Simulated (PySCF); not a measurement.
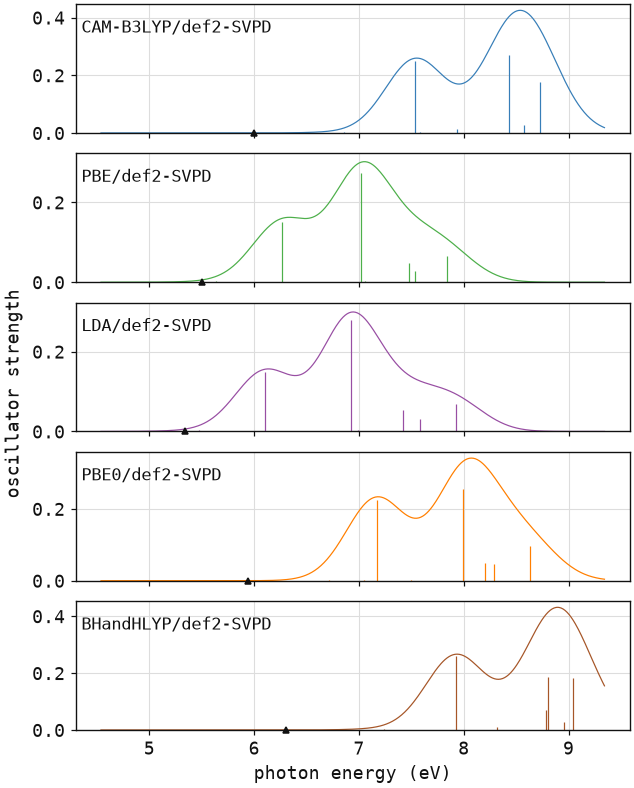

Vertical TDDFT spectra of B₂H₃OCl, SMILES BOBCl at one geometry and several levels (PySCF, at a PBE0-D3(BJ)/def2-SVP geometry (no frequency check)); sticks with Gaussians of 1/e half-width 0.40 eV, the triangle marks S1, which has the same leading orbital pair at all these levels. Only the lowest states were computed, so the high end is incomplete. States within 0.01 eV of each other are merged, with their strengths summed. The highest state may be half of a pair whose partner wasn't computed.

How far does S1 move with the level of theory?

From lowest to highest: LDA/def2-SVPD 5.34 eV, PBE/def2-SVPD 5.50 eV, PBE0/def2-SVPD 5.94 eV, CAM-B3LYP/def2-SVPD 6.00 eV, BHandHLYP/def2-SVPD 6.31 eV; a spread of 0.97 eV.

Caveats, for all or some of the runs: core orbitals are frozen in the response; one conformer of a flexible molecule; states above the negative HOMO energy depend on the basis.

Wall-clock times with 7 atoms in the input: TDDFT LDA/def2-SVPD, 26 s; TDDFT PBE0/def2-SVPD, 30 s; TDDFT BHandHLYP/def2-SVPD, 34 s; TDDFT PBE/def2-SVPD, 36 s; TDDFT CAM-B3LYP/def2-SVPD, 44 s. They ran on one thread of Arm Neoverse V1. Each time covers all that its run computed. The hosts were shared with other jobs.
